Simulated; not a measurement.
# Simulated STM of W(100)-c(2x2)-S, hollow site, part 2 of 3

Wanted: filled- and empty-state images of W(100)-c(2x2)-S, hollow site.

Plane-wave DFT, PBEsol, built-in PAW (the session's first sound run).

So far, work function, upper face (eV): step 2 (relaxation) 3.96.

**3. Images and spectra**

This step: plane-wave DFT, PBEsol, built-in PAW; Tersoff-Hamann images.

In the Tersoff-Hamann model the current follows the density of the states between the Fermi level and the bias, at the tip's place. That density is a faint tail, so the mesh is dense, empty bands are added and converged tightly, and narrow windows give the spectrum.

The input, input.yaml:

```yaml
crystal:
  lattice:
    - [4.4689148571, 0.0, 0.0]
    - [0.0, 4.4689148571, 0.0]
    - [0.0, 0.0, 24.8760385599]
  atoms:
    - { symbol: W, position: [0.0, 0.0, 0.3416942766] }
    - { symbol: W, position: [0.5, 0.5, 0.3416942766] }
    - { symbol: W, position: [0.0, 0.5, 0.4052092127] }
    - { symbol: W, position: [0.5, 0.0, 0.4052092127] }
    - { symbol: W, position: [0.0, 0.0, 0.4673095614] }
    - { symbol: W, position: [0.5, 0.5, 0.4673095614] }
    - { symbol: W, position: [0.0, 0.5, 0.5319616324] }
    - { symbol: W, position: [0.5, 0.0, 0.5295303137] }
    - { symbol: W, position: [0.0, 0.0, 0.591417512] }
    - { symbol: W, position: [0.5, 0.5, 0.591417512] }
    - { symbol: S, position: [0.5, 0.0, 0.6345999085] }
kpoints:
  mp_grid: { grid: [14, 14, 1] }
hamiltonian:
  xc: pbesol
scf:
  occupations: { method: fermi_dirac, width: 0.05 }
  convergence: { dr2_threshold: 1.0e-09 }
  n_extra_bands: 23
efield:
  axis: 3
  dipole_correction: true
  ramp_position: 0.97
  ramp_width: 0.06
output:
  band_densities:
    - { e_range: [-0.1, 0] }
    - { e_range: [-0.5, 0] }
    - { e_range: [-1.0, 0] }
    - { e_range: [0, 0.1] }
    - { e_range: [0, 0.5] }
    - { e_range: [0, 1.0] }
    - { e_range: [-2.0, -1.8] }
    - { e_range: [-1.8, -1.6] }
    - { e_range: [-1.6, -1.4] }
    - { e_range: [-1.4, -1.2] }
    - { e_range: [-1.2, -1.0] }
    - { e_range: [-1.0, -0.8] }
    - { e_range: [-0.8, -0.6] }
    - { e_range: [-0.6, -0.4] }
    - { e_range: [-0.4, -0.2] }
    - { e_range: [-0.2, 0.0] }
    - { e_range: [0.0, 0.2] }
    - { e_range: [0.2, 0.4] }
    - { e_range: [0.4, 0.6] }
    - { e_range: [0.6, 0.8] }
    - { e_range: [0.8, 1.0] }
    - { e_range: [1.0, 1.2] }
    - { e_range: [1.2, 1.4] }
    - { e_range: [1.4, 1.6] }
    - { e_range: [1.6, 1.8] }
    - { e_range: [1.8, 2.0] }
  band_residual_tolerance: 0.0001
  dos: { projected: true, e_range: [-5, 4] }
  write_potential: true
  write_density: true
  volumetric_format: npy
```

Started as:

```console
$ dft run input.yaml --threads 4 --pin off --max-ram 6144MiB --backend cpu --events-out ev --progress --plain --runs-dir out
```

Numbers of over 12 decimals in the logs are rounded to 6 here.

Output:

```text
[...]
Crystal: 11 atoms, lattice volume = 496.804 Å³
Basis set: ecut = 420 eV, 9795 PW (Γ)
Bands: 96, of which v1, the nominal top of the filled ones, is band 73 counted from 1 (72 counted from 0)
Symmetry: 8 space group operations
[...]
k-points: 36 of 196
[...]
SCF iter   1: F=—  HF=-103443.294470 eV  |F-HF|=—  |Δ(HF+E_count)|=         —  Δρ=6.73e-3  dr2=1.00e0  ethr=1.77e-3  p=0.059 e·Å  D=2.16e-2 V/Å  ΔV_dip=-0.54 eV  dr2_dipole=1.97e-1  V_vac-E_F(+/−)=3.87/4.41 eV  ⟨swp⟩=8.9  Hψ=16562  notcnv=0  defer=207
[...]
SCF iter  11: F=-103443.232708 eV  HF=-103443.232708 eV  |F-HF|=7.28e-11  |Δ(HF+E_count)|=   4.51e-9  Δρ=1.93e-7  dr2=3.55e-10  ethr=1.00e-12  p=0.054 e·Å  D=1.98e-2 V/Å  ΔV_dip=-0.49 eV  dr2_dipole=1.52e-11  V_vac-E_F(+/−)=3.92/4.41 eV  ⟨swp⟩=19.2  Hψ=15133  notcnv=0
SCF 1 converged in 11 iterations: F = -103443.232708 eV  dr2 = 3.55e-10
[...]
SCF converged after 11 iterations
Free energy (F): -103443.232708 eV
[...]
Internal energy: -103443.153422 eV  (E = F + TS)
E sigma→0 (E₀):  -103443.193065 eV
Entropy (-TS):   -0.079286 eV (-7.208 meV/atom)
Fermi energy:    4.864557 eV
Dipole field:    D = 0.019767 V/Å  (p = 0.054271 e·Å, saw-weighted, corrected)
Work function:   Φ+ = 3.9226 eV   Φ− = 4.4143 eV
[...]
--- Band table (eV; the first three rows and the last of 36) ---
  k-point 0: bands = [... 69 lower, 4.2860, 4.6168, 4.7344, 4.8126, 4.8126, 5.7819, 6.1037, 6.3082, ... 19 higher]
  k-point 1: bands = [... 69 lower, 4.3608, 4.3915, 4.6988, 4.8981, 5.0867, 5.7512, 6.0189, 6.1128, ... 19 higher]
  k-point 2: bands = [... 69 lower, 4.2646, 4.4196, 4.7024, 5.1591, 5.2899, 5.5969, 5.8451, 6.0437, ... 19 higher]
  k-point 35: bands = [... 69 lower, 4.1740, 4.4783, 4.6980, 4.7394, 4.8173, 4.8173, 5.5342, 5.6039, ... 19 higher]
--- Band densities, each state counted as filled ---
  window                                       electrons  max residual (eV)  cut levels
  e_range: [-0.1, 0]                            1.224490             5.5e-6           0
  e_range: [-0.5, 0]                            5.010204             5.5e-6           0
  e_range: [-1, 0]                              9.030612             5.5e-6           0
  e_range: [0, 0.1]                             0.408163             1.8e-5           0
  e_range: [0, 0.5]                             4.428571             4.9e-5           0
  e_range: [0, 1]                               9.173469             4.9e-5           0
  e_range: [-2, -1.8]                           2.285714             2.2e-6           0
  e_range: [-1.8, -1.6]                         1.918367             2.3e-6           0
  e_range: [-1.6, -1.4]                         2.122449             2.4e-6           0
  e_range: [-1.4, -1.2]                         1.010204             2.4e-6           0
  e_range: [-1.2, -1]                           2.051020             2.5e-6           0
  e_range: [-1, -0.8]                           1.897959             3.0e-6           0
  e_range: [-0.8, -0.6]                         1.377551             2.5e-6           0
  e_range: [-0.6, -0.4]                         1.744898             2.8e-6           0
  e_range: [-0.4, -0.2]                         1.632653             2.8e-6           0
  e_range: [-0.2, 0]                            2.377551             5.5e-6           0
  e_range: [0, 0.2]                             1.591837             4.3e-5           0
  e_range: [0.2, 0.4]                           2.142857             4.9e-5           0
  e_range: [0.4, 0.6]                           1.959184             3.3e-5           0
  e_range: [0.6, 0.8]                           1.540816             3.4e-5           0
  e_range: [0.8, 1]                             1.938776             3.5e-5           0
  e_range: [1, 1.2]                             2.295918             3.4e-5           0
  e_range: [1.2, 1.4]                           1.948980             3.3e-5           0
  e_range: [1.4, 1.6]                           2.785714             2.9e-5           0
  e_range: [1.6, 1.8]                           2.653061             3.5e-5           0
  e_range: [1.8, 2]                             3.357143             2.8e-5           0
```

It took 22 s on 4 threads of AMD EPYC 9R45, shared host; peak memory 2.5 GiB.

Numbers from this step:

- energy at zero smearing: -103443.1931 eV
- work function, upper face: 3.923 eV
- work function, lower face: 4.414 eV
- dipole along the normal: 0.05427 e·Å
- decay constant at -0.1 V: 1.310 Å⁻¹
- decay constant at -0.5 V: 1.284 Å⁻¹
- decay constant at -1 V: 1.296 Å⁻¹
- decay constant at +0.1 V: 1.318 Å⁻¹
- decay constant at +0.5 V: 1.268 Å⁻¹
- decay constant at +1 V: 1.158 Å⁻¹
- step between the vacuum levels: -0.4917 eV

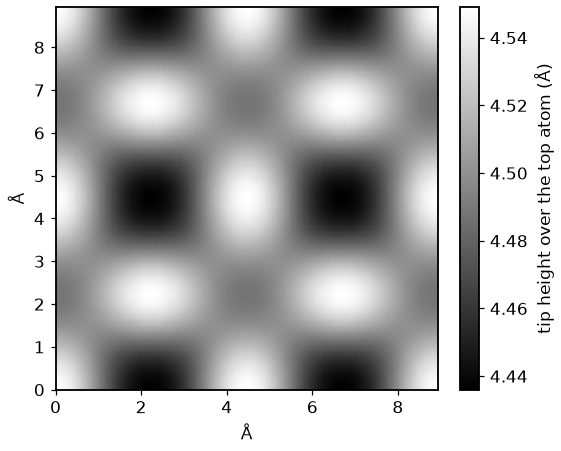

Tip height over the top atom over a1 and a2. Constant current at the density 1.178e-06 e/Å^3, sample bias +0.5 V. The cell is repeated, with its origin at the lower left corner.

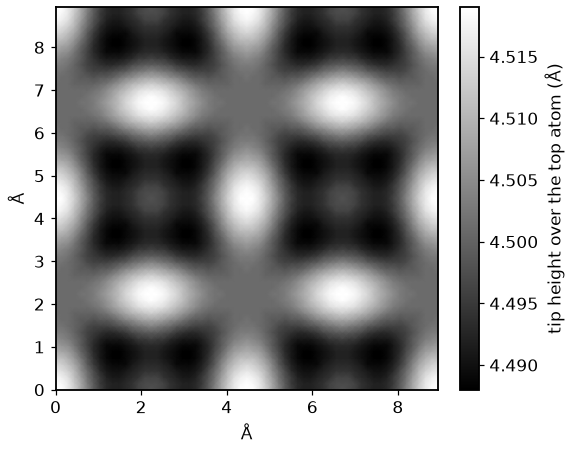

Tip height over the top atom over a1 and a2. Constant current at the density 3.024e-06 e/Å^3, sample bias +1 V. The cell is repeated, with its origin at the lower left corner.

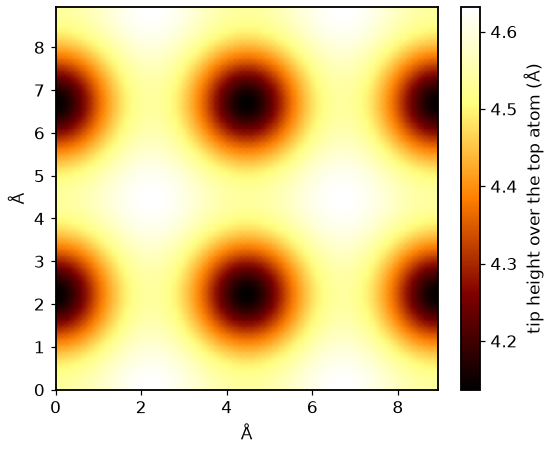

Tip height over the top atom over a1 and a2. Constant current at the density 1.998e-07 e/Å^3, sample bias -0.1 V. The cell is repeated, with its origin at the lower left corner.

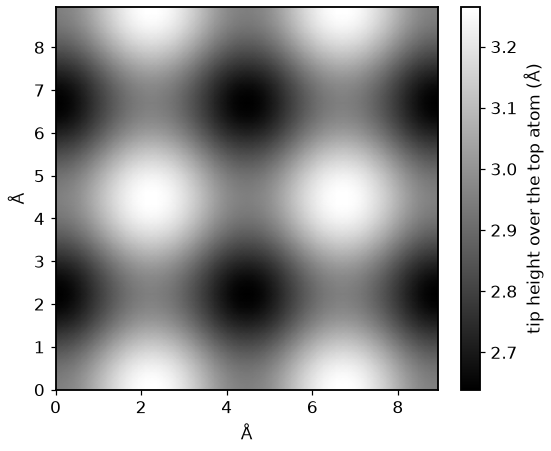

Tip height over the top atom over a1 and a2. Constant current at the density 3.977e-05 e/Å^3, sample bias -1 V. The cell is repeated, with its origin at the lower left corner.

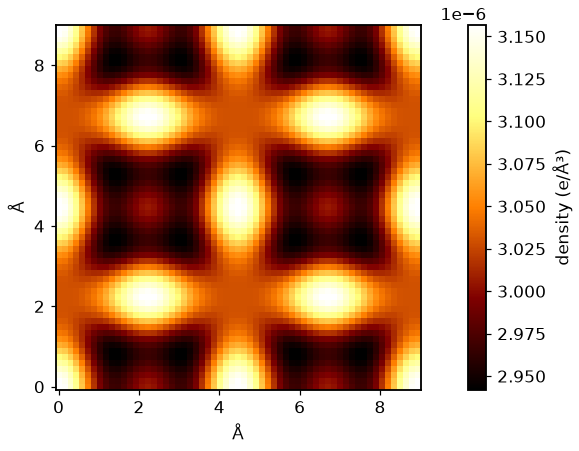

Density over a1 and a2. Constant height 4.5 Å over the top atom, sample bias +1 V. The cell is repeated, with its origin at the lower left corner.

Table of local density of states 4 A over the top atom by energy, zero at the Fermi level; values in e/(Å³ eV):

| energy (eV) | mean over the cell | over S (atom 11) | over W (atom 9) |
| --- | --- | --- | --- |
| -1.90 | 6.8e-7 | 6.1e-7 | 6.7e-7 |
| -1.70 | 8.1e-7 | 6.8e-7 | 9.1e-7 |
| -1.50 | 1.0e-6 | 6.4e-7 | 9.4e-7 |
| -1.30 | 4.4e-7 | 6.9e-7 | 3.4e-7 |
| -1.10 | 1.3e-6 | 1.6e-6 | 1.1e-6 |
| -0.90 | 9.7e-7 | 1.6e-6 | 9.1e-7 |
| -0.70 | 6.9e-7 | 1.5e-6 | 5.9e-7 |
| -0.50 | 1.9e-6 | 3.5e-6 | 1.8e-6 |
| -0.30 | 4.6e-6 | 6.6e-6 | 4.0e-6 |
| -0.10 | 6.7e-6 | 1.2e-5 | 6.5e-6 |
| -0.05 | 7.4e-6 | 1.1e-5 | 8.2e-6 |
| 0.05 | 4.9e-6 | 4.0e-6 | 5.8e-6 |
| 0.10 | 7.4e-6 | 4.5e-6 | 1.0e-5 |
| 0.30 | 1.1e-5 | 1.0e-5 | 1.3e-5 |
| 0.50 | 6.9e-6 | 1.7e-5 | 5.0e-6 |
| 0.70 | 5.8e-6 | 3.6e-6 | 6.5e-6 |
| 0.90 | 1.6e-5 | 1.7e-5 | 1.6e-5 |
| 1.10 | 2.2e-5 | 1.6e-5 | 2.5e-5 |
| 1.30 | 2.5e-5 | 3.2e-5 | 2.5e-5 |
| 1.50 | 2.0e-5 | 4.2e-5 | 1.6e-5 |
| 1.70 | 8.0e-5 | 1.3e-4 | 7.4e-5 |
| 1.90 | 7.2e-5 | 8.6e-5 | 7.2e-5 |

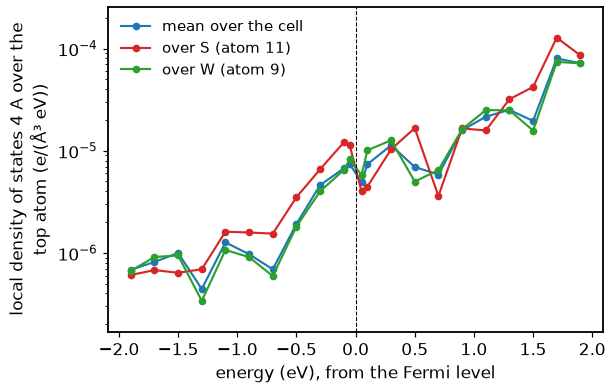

Local density of states 4 A over the top atom, plotted against energy.

States from -1 to 0 eV. The planar mean of the window's density by height over the top atom:

| height over the top atom (Å) | planar mean of the window's density (e/Å³) |
| --- | --- |
| 1.50 | 0.00181 |
| 1.75 | 9.7e-4 |
| 2.00 | 5.1e-4 |
| 2.25 | 2.7e-4 |
| 2.50 | 1.4e-4 |
| 2.75 | 7.6e-5 |
| 3.00 | 4.0e-5 |
| 3.25 | 2.1e-5 |
| 3.50 | 1.1e-5 |
| 3.75 | 5.7e-6 |
| 4.00 | 3.0e-6 |
| 4.25 | 1.6e-6 |
| 4.50 | 8.1e-7 |
| 4.75 | 4.3e-7 |
| 5.00 | 2.2e-7 |
| 5.25 | 1.2e-7 |
| 5.50 | 6.3e-8 |
| 5.75 | 3.3e-8 |
| 6.00 | 1.8e-8 |
| 6.25 | 9.4e-9 |
| 6.50 | 5.0e-9 |
| 6.75 | 2.7e-9 |
| 7.00 | 1.5e-9 |
| 7.25 | 8.4e-10 |

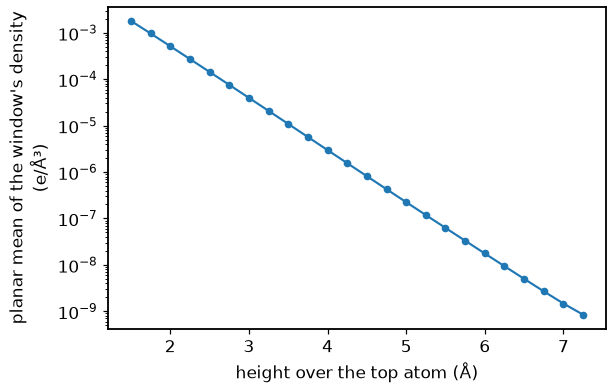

Planar mean of the window's density, plotted against height over the top atom.

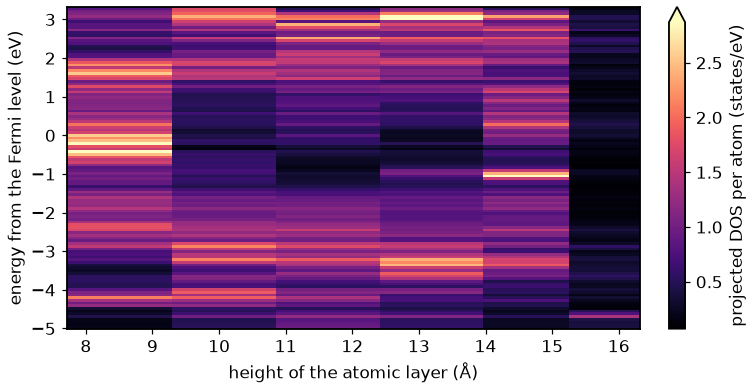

Projected DOS per atom over height of the atomic layer and energy from the Fermi level. Layers: W2 W2 W2 W2 W2 S from below.

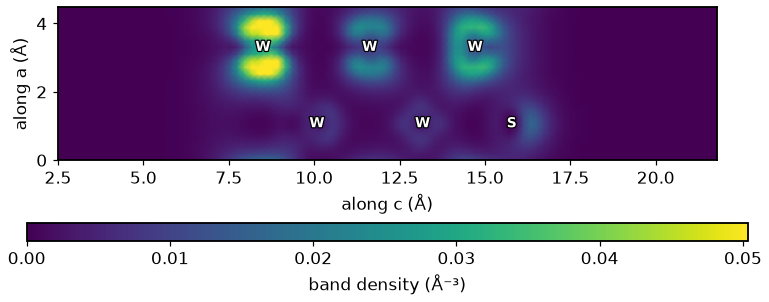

Band density in the ca plane at fractional y = 0.000, with atoms of W and S within 0.2 Å of it. The map starts off the cell's origin, so that atoms lie inside it. The far vacuum is left out of the map.

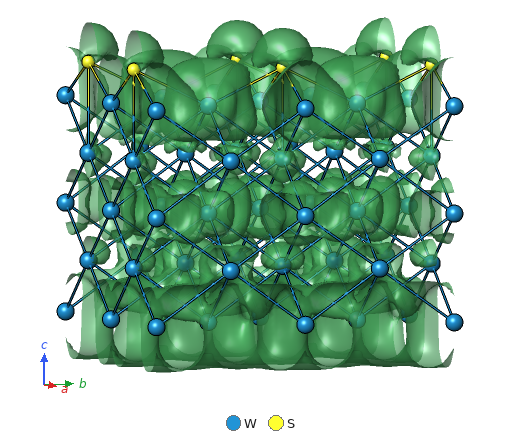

Surface of band density = 0.0054 Å⁻³, which holds about 70 % of the integral of its size. 2×2×1 cells are drawn.

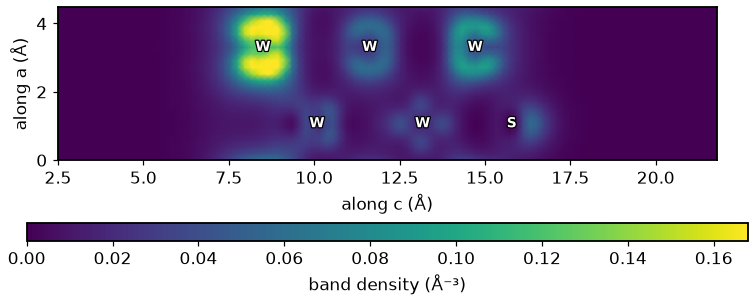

Band density in the ca plane at fractional y = 0.000, with atoms of W and S within 0.2 Å of it. The map starts off the cell's origin, so that atoms lie inside it. The far vacuum is left out of the map.

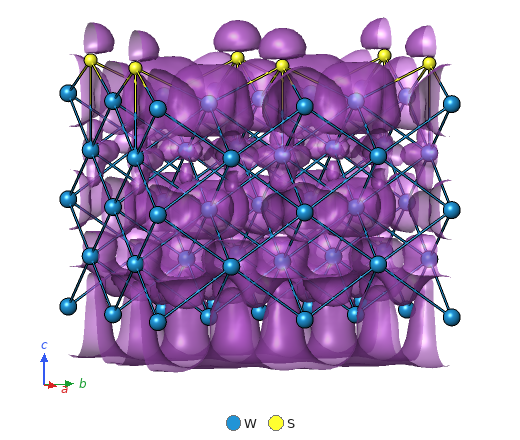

Surface of band density = 0.021 Å⁻³, which holds about 70 % of the integral of its size. 2×2×1 cells are drawn.

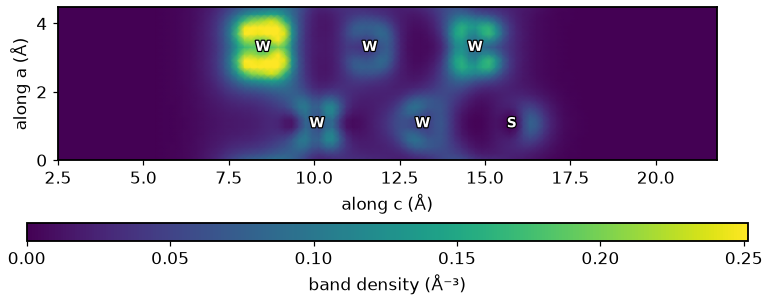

Band density in the ca plane at fractional y = 0.000, with atoms of W and S within 0.2 Å of it. The map starts off the cell's origin, so that atoms lie inside it. The far vacuum is left out of the map.

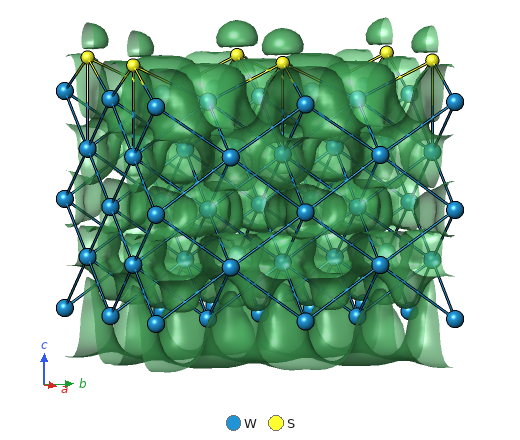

Surface of band density = 0.038 Å⁻³, which holds about 70 % of the integral of its size. 2×2×1 cells are drawn.

By hand: a state at energy E under a flat barrier decays with κ = 0.512 √(barrier in eV) Å⁻¹. For the window at +0.1 V the mean barrier is 3.92 − (+0.05) = 3.87 eV, so κ = 1.01 Å⁻¹ for states at the zone centre; the fit gives 1.32 Å⁻¹. It is larger, as for states with momentum along the surface, which decay faster.

Over the biases and setpoints the corrugation runs from 0.032 to 0.91 Å.

**4. A changed input**

A run with a changed input: it repeats the earlier run that gave the images with kpoints.mp_grid.grid from [14, 14, 1] to [4, 4, 1]; its output block differs too.

input.yaml, the sections that differ from step 3:

```yaml
kpoints:
  mp_grid: { grid: [4, 4, 1] }
output:
  band_densities: [{ e_range: [-0.5, 0] }, { e_range: [0, 0.5] }]
  write_potential: true
  write_density: true
  volumetric_format: npy
# crystal, hamiltonian, scf, efield: as in step 3
```

Output:

```text
[...]
Crystal: 11 atoms, lattice volume = 496.804 Å³
Basis set: ecut = 420 eV, 9795 PW (Γ)
Bands: 96, of which v1, the nominal top of the filled ones, is band 73 counted from 1 (72 counted from 0)
Symmetry: 8 space group operations
[...]
k-points: 6 of 16
[...]
SCF iter   1: F=—  HF=-103443.398183 eV  |F-HF|=—  |Δ(HF+E_count)|=         —  Δρ=6.90e-3  dr2=1.61e0  ethr=1.77e-3  p=0.059 e·Å  D=2.16e-2 V/Å  ΔV_dip=-0.54 eV  dr2_dipole=4.39e-1  V_vac-E_F(+/−)=3.93/4.46 eV  ⟨swp⟩=9.2  Hψ=2810  notcnv=0  defer=25
[...]
SCF iter  11: F=-103443.328030 eV  HF=-103443.328030 eV  |F-HF|=3.33e-9  |Δ(HF+E_count)|=   4.41e-8  Δρ=4.18e-7  dr2=7.54e-10  ethr=1.00e-12  p=0.063 e·Å  D=2.28e-2 V/Å  ΔV_dip=-0.57 eV  dr2_dipole=8.46e-13  V_vac-E_F(+/−)=3.96/4.52 eV  ⟨swp⟩=14.0  Hψ=2663  notcnv=0
SCF 1 converged in 11 iterations: F = -103443.328030 eV  dr2 = 7.54e-10
[...]
SCF converged after 11 iterations
Free energy (F): -103443.328030 eV
[...]
Internal energy: -103443.237646 eV  (E = F + TS)
E sigma→0 (E₀):  -103443.282838 eV
Entropy (-TS):   -0.090383 eV (-8.217 meV/atom)
Fermi energy:    4.804520 eV
Dipole field:    D = 0.022773 V/Å  (p = 0.062523 e·Å, saw-weighted, corrected)
Work function:   Φ+ = 3.9551 eV   Φ− = 4.5216 eV
[...]
--- Band table (eV; the first three rows and the last of 6) ---
  k-point 0: bands = [... 69 lower, 4.2792, 4.6486, 4.7235, 4.8067, 4.8067, 5.7608, 6.0829, 6.2978, ... 19 higher]
  k-point 1: bands = [... 69 lower, 4.0655, 4.4545, 4.6835, 5.2886, 5.4190, 5.5025, 5.5757, 5.6292, ... 19 higher]
  k-point 2: bands = [... 69 lower, 3.7402, 4.3495, 4.4830, 4.6891, 4.6969, 4.7109, 5.1002, 5.8854, ... 19 higher]
  k-point 5: bands = [... 69 lower, 4.1780, 4.4755, 4.6951, 4.7204, 4.8070, 4.8070, 5.5281, 5.5867, ... 19 higher]
--- Band densities, each state counted as filled ---
  window                                       electrons  max residual (eV)  cut levels
  e_range: [-0.5, 0]                            5.375000             2.9e-6           0
  e_range: [0, 0.5]                             3.750000             3.2e-5           0
```

The job ended after 3 s (4 threads; peak memory 1.2 GiB; 11 s of CPU time).

| quantity | this run | earlier run | difference |
| --- | --- | --- | --- |
| work function, upper face (eV) | 3.955 | 3.923 | 0.033 |
| work function, lower face (eV) | 4.522 | 4.414 | 0.11 |
| dipole along the normal (e·Å) | 0.06252 | 0.05427 | 0.0083 |
| decay constant at -0.5 V (Å⁻¹) | 1.295 | 1.284 | 0.011 |
| corrugation at -0.5 V, setpoint from 3 Å (Å) | 0.7618 | 0.6256 | 0.14 |
| decay constant at +0.5 V (Å⁻¹) | 1.319 | 1.268 | 0.051 |
| corrugation at +0.5 V, setpoint from 3 Å (Å) | 0.2597 | 0.3677 | -0.11 |

What moves beyond 0.01 in its unit (for the dipole 0.5 % and 5e-5 e·Å, for corrugations under 0.1 Å a tenth of their size): dipole along the normal (+0.00825 e·Å), corrugation at -0.5 V, setpoint from 3 Å (+0.136 Å), corrugation at +0.5 V, setpoint from 3 Å (-0.108 Å), work function, lower face (+0.107 eV) and decay constant at +0.5 V (+0.0505 Å⁻¹), among others.

The change shows in the results, which are not taken further.

(Continued in part 3 of 3.)

[Logs are printed without paths, hosts, clocks, repeated set-up lines and the standing remarks that a program may print on its own settings, such as how far it seeks lower states.]

[Hosts, paths, dates, database ids (printed as entryN), source tags and the programs' standing remarks are cut or masked in the printed files.]
